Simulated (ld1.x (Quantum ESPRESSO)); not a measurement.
# Pseudopotential generation for zirconium: ultrasoft, PBE

Task: generate the file, and judge it by its errors in other configurations, its logarithmic derivatives, its ghosts and its cutoff.

Method: ld1.x (Quantum ESPRESSO) 7.5, PBE, scalar-relativistic.

### Step 1. The atom and the settings

Typed settings, in words:

```json
{
 "element": "zirconium (Zr, Z = 40)",
 "type": "ultrasoft",
 "frozen core": "[Ar] 3d10",
 "valence charge": "12",
 "reference configuration": "4s2 4p6 4d2.5 5s1.5 5p0",
 "partial waves": "4s (bound): rcut 1.75, rcutus 2.20 bohr; 5s (bound): rcut 1.75, rcutus 2.20 bohr; 4p (bound): rcut 1.80, rcutus 2.15 bohr; 5p (bound, empty): rcut 1.80, rcutus 2.15 bohr; 4d (bound): rcut 2.15, rcutus 2.25 bohr; 4d channel at 2.1 Ry: rcut 2.15, rcutus 2.25 bohr",
 "local potential": "all-electron potential smoothed inside 1.80 bohr (lloc = -1)",
 "core correction": "not asked for",
 "augmentation charge": "built from norm-conserving waves at rcut, not smoothed further"
}
```

The nodes and maxima of the atom's own shells, from an earlier all-electron run, set the scale for the radii.

All-electron outer shells of the reference configuration (PBE, scalar-relativistic, ld1.x):

```json
{"shell": "3p", "level (eV)": "-316.45", "outermost node (bohr)": "0.18", "outermost maximum (bohr)": "0.40"}
{"shell": "3d", "level (eV)": "-173.50", "outermost node (bohr)": "–", "outermost maximum (bohr)": "0.35"}
{"shell": "4s", "level (eV)": "-53.38", "outermost node (bohr)": "0.55", "outermost maximum (bohr)": "1.08"}
{"shell": "4p", "level (eV)": "-31.41", "outermost node (bohr)": "0.56", "outermost maximum (bohr)": "1.17"}
{"shell": "5s", "level (eV)": "-4.12", "outermost node (bohr)": "1.47", "outermost maximum (bohr)": "3.19"}
{"shell": "4d", "level (eV)": "-2.91", "outermost node (bohr)": "0.58", "outermost maximum (bohr)": "1.63"}
{"shell": "5p", "level (eV)": "-1.31", "outermost node (bohr)": "1.71", "outermost maximum (bohr)": "4.26"}
```

### Step 2. Generation

Input file Zr.in:

```
 &input
   title='Zr', zed=40., rel=1, dft='PBE', iswitch=3,
   config='[Kr] 4d2.5 5s1.5 5p0',
   nld=3, rlderiv=2.45, eminld=-6.0, emaxld=5.0, deld=0.02
 /
 &inputp
   pseudotype=3, tm=.true., lloc=-1, rcloc=1.80,
   nlcc=.false.,
   file_pseudopw='Zr.UPF', file_wfcaegen='ae.wfc', file_wfcncgen='nc.wfc', file_beta='beta', file_chi='chi', file_wfcusgen='us.wfc'
 /
6
4S  1  0   2.00   0.00  1.75  2.20  0.0
5S  2  0   1.50   0.00  1.75  2.20  0.0
4P  2  1   6.00   0.00  1.80  2.15  0.0
5P  3  1   0.00   0.00  1.80  2.15  0.0
4D  3  2   2.50   0.00  2.15  2.25  0.0
4D  3  2   0.00   2.10  2.15  2.25  0.0
 &test
   configts(1)='4s2 4p6 4d2.5 5s1.5 5p0'
 /
```

Launch:

```bash
$ ld1.x < Zr.in > Zr.out
```

What the program wrote to Zr.out (without the banner and most projector matrices):

```text
     Program LD1 v.7.5
     --------------------------- All-electron run ----------------------------

     Zr
     scalar relativistic calculation

     atomic number is 40.00
     dft =PBE   lsd =0 sic =0 latt =0  beta=0.20 tr2=1.0E-14
     Exchange-correlation= PBE
                           (   1   4   3   4   0   0   0)
     mesh =1225 r(mesh) = 100.59681 a.u. xmin = -7.00 dx = 0.01250
     1 Ry =  13.60569312 eV, c = 137.03599908

     n l     nl                  e(Ry)          e(Ha)          e(eV)
     1 0     1S 1( 2.00)     -1310.0408      -655.0204    -17824.0137
     2 0     2S 1( 2.00)      -181.4403       -90.7201     -2468.6205
     2 1     2P 1( 6.00)      -161.7880       -80.8940     -2201.2383
     3 0     3S 1( 2.00)       -29.6617       -14.8309      -403.5685
     3 1     3P 1( 6.00)       -23.2590       -11.6295      -316.4552
     4 0     4S 1( 2.00)        -3.9236        -1.9618       -53.3828
     4 1     4P 1( 6.00)        -2.3088        -1.1544       -31.4122
     3 2     3D 1(10.00)       -12.7518        -6.3759      -173.4976
     4 2     4D 1( 2.50)        -0.2139        -0.1069        -2.9100
     5 0     5S 1( 1.50)        -0.3027        -0.1513        -4.1180
     5 1     5P 1( 0.00)        -0.0961        -0.0480        -1.3073

     final scf error:  9.3E-15 reached in  26 iterations

     Etot =   -7197.029014 Ry,   -3598.514507 Ha,  -97920.568163 eV

     Ekin =    7400.117702 Ry,    3700.058851 Ha,  100683.730524 eV
     Encl =  -17332.526128 Ry,   -8666.263064 Ha, -235821.031549 eV
     Eh   =    2963.264226 Ry,    1481.632113 Ha,   40317.263705 eV
     Exc  =    -227.884814 Ry,    -113.942407 Ha,   -3100.530843 eV

     normalization and overlap integrals

     s(1S/1S) =  1.000000  <r> =   0.0371  <r2> =    0.0019  r(max) =   0.0241
     s(2S/2S) =  1.000000  <r> =   0.1626  <r2> =    0.0312  r(max) =   0.1368
     s(2P/2P) =  1.000000  <r> =   0.1417  <r2> =    0.0245  r(max) =   0.1093
     s(3S/3S) =  1.000000  <r> =   0.4585  <r2> =    0.2410  r(max) =   0.4060
     s(3P/3P) =  1.000000  <r> =   0.4621  <r2> =    0.2489  r(max) =   0.4010
     s(4S/4S) =  1.000000  <r> =   1.2152  <r2> =    1.6759  r(max) =   1.0764
     s(4P/4P) =  1.000000  <r> =   1.3740  <r2> =    2.1702  r(max) =   1.1748
     s(3D/3D) =  1.000000  <r> =   0.4525  <r2> =    0.2477  r(max) =   0.3495
     s(4D/4D) =  1.000000  <r> =   2.4024  <r2> =    7.3466  r(max) =   1.6260
     s(5S/5S) =  1.000000  <r> =   3.8154  <r2> =   16.6757  r(max) =   3.1935
     s(5P/5P) =  1.000000  <r> =   5.3856  <r2> =   33.8843  r(max) =   4.2572

     ------------------------ End of All-electron run ------------------------

     --------------------- Generating US pseudopotential ---------------------

      Generating local potential from pseudized AE potential:
      Matching radius rcloc =   1.8000

      Local pseudo, rcloc= 1.797 Estimated cut-off energy=     7.74 Ry

      Wfc   4S  rcut= 1.753  Using Troullier-Martins method
      Wfc-us  4S rcutus= 2.195  Estimated cut-off energy=    11.69 Ry

      Wfc   5S  rcut= 1.753  Using Troullier-Martins method
      Wfc-us  5S rcutus= 2.195  Estimated cut-off energy=    23.93 Ry

      Wfc   4P  rcut= 1.797  Using Troullier-Martins method
      Wfc-us  4P rcutus= 2.141  Estimated cut-off energy=    18.48 Ry

      Wfc   5P  rcut= 1.797  Using Troullier-Martins method
      Wfc-us  5P rcutus= 2.141  Estimated cut-off energy=    34.03 Ry

      Wfc   4D  rcut= 2.141  Using Troullier-Martins method
      Wfc-us  4D rcutus= 2.250  Estimated cut-off energy=    22.47 Ry

      Wfc   4D  rcut= 2.141  Using Troullier-Martins method
      Wfc-us  4D rcutus= 2.250  Estimated cut-off energy=    40.07 Ry

     ------------------- End of pseudopotential generation -------------------

     [... the all-electron block is printed once more ...]


     Computing logarithmic derivative in   2.44096

       Warning: n=3, l=1 expected 1 nodes, found 2
       Setting wfc to zero for this iteration
       (This warning will only be printed once per wavefunction)

       Zero norm: self consistency problem; state:  5 (l=  1, j=0.0)
     Computing logarithmic derivative in   2.44096
     Computing the partial wave expansion
     R is outside the sphere for l=    0 j= 0.00
     R is outside the sphere for l=    0 j= 0.00
     R is outside the sphere for l=    1 j= 0.00
     R is outside the sphere for l=    1 j= 0.00
     R is outside the sphere for l=    2 j= 0.00
     R is outside the sphere for l=    2 j= 0.00

     ---------------------- Testing the pseudopotential ----------------------

     Zr
     scalar relativistic calculation

     atomic number is 40.00   valence charge is 12.00
     dft =PBE   lsd =0 sic =0 latt =0  beta=0.20 tr2=1.0E-14
     mesh =1225 r(mesh) = 100.59681 xmin = -7.00 dx = 0.01250

     n l     nl             e AE (Ry)        e PS (Ry)    De AE-PS (Ry)
     1 0     4S   1( 2.00)       -3.92356       -4.04232        0.11876  !
     2 1     4P   1( 6.00)       -2.30875       -2.41935        0.11060  !
     3 2     4D   1( 2.50)       -0.21388       -0.28514        0.07126  !
     2 0     5S   1( 1.50)       -0.30267       -0.25590       -0.04676  !
     3 1     5P   1( 0.00)       -0.09608       -0.09608        0.00000

     eps = 9.5E-15  iter = 68

     Etot =   -7197.029014 Ry,   -3598.514507 Ha,  -97920.568163 eV
     Etotps =   -93.861223 Ry,     -46.930612 Ha,   -1277.047001 eV

     Ekin =      26.410427 Ry,      13.205213 Ha,     359.332164 eV
     Encl =    -189.594453 Ry,     -94.797227 Ha,   -2579.563948 eV
     Ehrt =      73.521074 Ry,      36.760537 Ha,    1000.305173 eV
     Ecxc =     -11.259361 Ry,      -5.629680 Ha,    -153.191405 eV
     Epseu=       7.061089 Ry,       3.530545 Ha,      96.071015 eV

     ---------------------- End of pseudopotential test ----------------------
```

It took 1.8 s on 1 thread of Neoverse-V1, shared host. This counts the later configuration tests of the new file too.

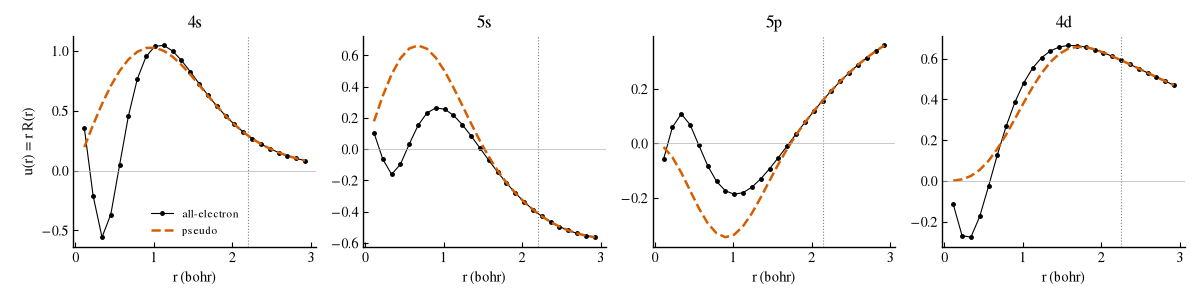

All-electron and pseudo partial waves (4s, 5s, 5p, 4d), with the matching radii dotted. The curves join 26 sampled radii, too few to resolve the innermost nodes.

### Step 3. Testing the new file in other configurations

Input file Zr.test.in:

```
 &input
   title='Zr', zed=40., rel=1, dft='PBE', iswitch=2,
   config='[Kr] 4d2.5 5s1.5 5p0'
 /
 &test
   file_pseudo='Zr.UPF', nconf=8,
   configts(1)='4s2 4p6 4d2.5 5s1.5 5p0',
   configts(2)='4s2 4p6 4d2 5s2 5p0',
   configts(3)='4s2 4p6 4d2 5s1 5p0',
   configts(4)='4s2 4p6 4d2 5s0 5p0',
   configts(5)='4s2 4p6 4d2 5s0 5p2',
   configts(6)='4s2 4p6 4d0 5s0 5p0',
   configts(7)='4s2 4p6 4d3 5s0 5p0',
   configts(8)='4s2 4p6 4d2 5s0 5p1'
 /
```

Launch:

```bash
$ ld1.x < Zr.test.in > Zr.test.out
```

Zr.test.out, the pseudopotential blocks, each with the warnings that came before it:

```text
     Warning: n=3, l=1 expected 1 nodes, found 2
     ---------------------- Testing the pseudopotential ----------------------

     Zr
     scalar relativistic calculation

     atomic number is 40.00   valence charge is 12.00
     dft =PBE   lsd =0 sic =0 latt =0  beta=0.20 tr2=1.0E-14
     mesh =1225 r(mesh) = 100.59681 xmin = -7.00 dx = 0.01250

     n l     nl             e AE (Ry)        e PS (Ry)    De AE-PS (Ry)
     1 0     4S   1( 2.00)       -3.92356       -4.04232        0.11876  !
     2 1     4P   1( 6.00)       -2.30875       -2.41935        0.11060  !
     3 2     4D   1( 2.50)       -0.21388       -0.28514        0.07126  !
     2 0     5S   1( 1.50)       -0.30267       -0.25590       -0.04676  !
     3 1     5P   1( 0.00)       -0.09608       -0.09608        0.00000

     eps = 8.8E-15  iter = 65

     Etot =   -7197.029014 Ry,   -3598.514507 Ha,  -97920.568163 eV
     Etotps =   -93.861223 Ry,     -46.930612 Ha,   -1277.046999 eV

     Ekin =      26.410427 Ry,      13.205213 Ha,     359.332165 eV
     Encl =    -189.594453 Ry,     -94.797227 Ha,   -2579.563947 eV
     Ehrt =      73.521074 Ry,      36.760537 Ha,    1000.305172 eV
     Ecxc =     -11.259361 Ry,      -5.629680 Ha,    -153.191404 eV
     Epseu=       7.061089 Ry,       3.530545 Ha,      96.071015 eV

     ---------------------- End of pseudopotential test ----------------------

     Warning: n=1, l=0 expected 0 nodes, found 1
     ---------------------- Testing the pseudopotential ----------------------

     Zr
     scalar relativistic calculation

     atomic number is 40.00   valence charge is 12.00
     dft =PBE   lsd =0 sic =0 latt =0  beta=0.20 tr2=1.0E-14
     mesh =1225 r(mesh) = 100.59681 xmin = -7.00 dx = 0.01250

     n l     nl             e AE (Ry)        e PS (Ry)    De AE-PS (Ry)
     1 0     4S   1( 2.00)       -4.00601       -4.18582        0.17981  !
     2 1     4P   1( 6.00)       -2.38587       -2.55230        0.16643  !
     3 2     4D   1( 2.00)       -0.26451       -0.37218        0.10767  !
     2 0     5S   1( 2.00)       -0.32628       -0.28579       -0.04049  !
     3 1     5P   1( 0.00)       -0.10799       -0.10799        0.00000

     eps = 6.0E-15  iter = 46

     Etot =   -7197.066779 Ry,   -3598.533389 Ha,  -97921.081979 eV
     Etotps =   -93.832624 Ry,     -46.916312 Ha,   -1276.657893 eV
     dEtot_ae =      -0.037765 Ry
     dEtot_ps =       0.028599 Ry,   Delta E=      -0.066364 Ry

     Ekin =      26.031692 Ry,      13.015846 Ha,     354.179218 eV
     Encl =    -187.699231 Ry,     -93.849615 Ha,   -2553.778132 eV
     Ehrt =      72.132965 Ry,      36.066482 Ha,     981.418982 eV
     Ecxc =     -11.074916 Ry,      -5.537458 Ha,    -150.681905 eV
     Epseu=       6.776865 Ry,       3.388432 Ha,      92.203944 eV

     ---------------------- End of pseudopotential test ----------------------

     ---------------------- Testing the pseudopotential ----------------------

     Zr
     scalar relativistic calculation

     atomic number is 40.00   valence charge is 12.00
     dft =PBE   lsd =0 sic =0 latt =0  beta=0.20 tr2=1.0E-14
     mesh =1225 r(mesh) = 100.59681 xmin = -7.00 dx = 0.01250

     n l     nl             e AE (Ry)        e PS (Ry)    De AE-PS (Ry)
     1 0     4S   1( 2.00)       -4.49658       -4.63969        0.14311  !
     2 1     4P   1( 6.00)       -2.87681       -3.00686        0.13004  !
     3 2     4D   1( 2.00)       -0.73368       -0.81327        0.07959  !
     2 0     5S   1( 1.00)       -0.73090       -0.64886       -0.08204  !
     3 1     5P   1( 0.00)       -0.46021       -0.46021        0.00000

     eps = 9.6E-15  iter = 33

     Etot =   -7196.542213 Ry,   -3598.271106 Ha,  -97913.944892 eV
     Etotps =   -93.368156 Ry,     -46.684078 Ha,   -1270.338479 eV
     dEtot_ae =       0.486801 Ry
     dEtot_ps =       0.493067 Ry,   Delta E=      -0.006266 Ry

     Ekin =      26.112024 Ry,      13.056012 Ha,     355.272188 eV
     Encl =    -182.300808 Ry,     -91.150404 Ha,   -2480.328849 eV
     Ehrt =      66.983587 Ry,      33.491793 Ha,     911.358124 eV
     Ecxc =     -10.784325 Ry,      -5.392163 Ha,    -146.728217 eV
     Epseu=       6.621366 Ry,       3.310683 Ha,      90.088275 eV

     ---------------------- End of pseudopotential test ----------------------
```

5 tests gave no usable energy difference (4s2 4p6 4d2 5s0 5p0; 4s2 4p6 4d2 5s0 5p2; 4s2 4p6 4d0 5s0 5p0; 4s2 4p6 4d3 5s0 5p0; others); the test run stopped with "negative norm?".

Energies count from the reference configuration 4s2 4p6 4d2.5 5s1.5 5p0; the error is all-electron less pseudo. A star marks tests that logged a warning.

| valence configuration | charge | ΔE all-electron (eV) | error AE − PS (meV) |
| --- | --- | --- | --- |
| 4s2 4p6 4d2 5s2 5p0 * | 0 | -0.514 | -903 |
| 4s2 4p6 4d2 5s1 5p0 | +1 | 6.623 | -85 |

### Step 4. Does it scatter like the atom?

Taken from the files of the generation run. The phase is arctan(r·u′/u) with u = r·R, unwrapped, with energies in Ry. A pole is an energy at which the radial function vanishes at the test radius. The pseudo phase is shifted by a multiple of π to meet the all-electron one at the reference energy. Levels narrower than the energy grid can be missing from the poles. Left out: p, d, where the overlap operator is not positive , so their phases aren't trusted. The last column is the largest difference on the grid between −1 and +1 Ry.

```tsv
channel	radius (bohr)	reference (Ry)	poles AE	poles PS	window around the reference with phases within 0.05 rad (Ry)	largest difference near zero (rad)
s	2.44	-0.30	-3.78, 4.36	-3.90, 3.08	not even at the reference energy	1.230
```

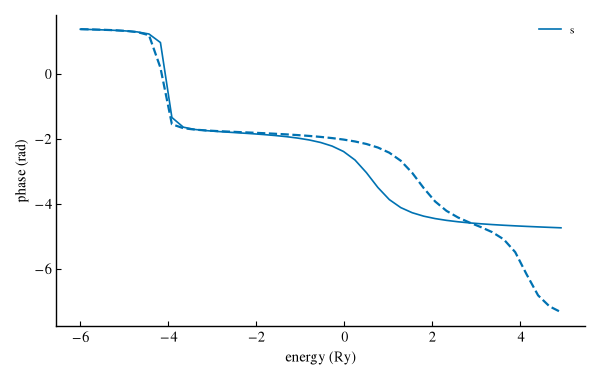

Phases by channel: all-electron solid, pseudo dashed.

### Step 5. Plane-wave convergence, by spherical Bessel functions

This step uses the generator's waves and projectors in a separate script. Basis: spherical Bessel functions vanishing at 20 bohr, q² up to the cutoff; potential fixed at the reference.

Even at 400 Ry an occupied level stays 1522 mRy from its reference, so no cutoffs are read; the levels have long settled, so the basis size isn't the cause: the level found isn't the valence state, or the test fails for this file. The overlap operator is not positive in p, d (lowest eigenvalue -35.197), so the test is not defined there. The ghost test is not conclusive.

### Step 6. What came out

| quantity | value |
| --- | --- |
| cutoffs | not determined |
| bound ghosts | not determined |
| largest miss of a reference level | 1616 meV (4s) |
| largest test error (AE − PS) | -903 meV, for 4s2 4p6 4d2 5s2 5p0 (one of 2 tests with a warning) (5 tests unsolved) |
| largest phase difference near zero energy, channels read | 1.230 rad |
| lowest eigenvalue of the overlap (Bessel basis) | -35.197 (d) |

In words: The overlap operator is not positive definite in p, d, so a plane-wave run would break down once the basis is large enough. Already in the reference configuration the 4s level is off by 1616 meV. By total energies transferability is poor: the largest error is 903 meV on 0.5 eV, for 4s2 4p6 4d2 5s2 5p0. The test run broke off, so later configurations gave nothing; the verdict rests on few tests. Even at 400 Ry an occupied level stays 1522 mRy from its reference, so no cutoffs are read; the levels have long settled, so the basis size isn't the cause: the level found isn't the valence state, or the test fails for this file. Ghosts could not be judged. Near zero energy the largest phase difference among the channels read is 1.23 rad, in the s channel. All of this concerns the isolated atom, not yet a solid.
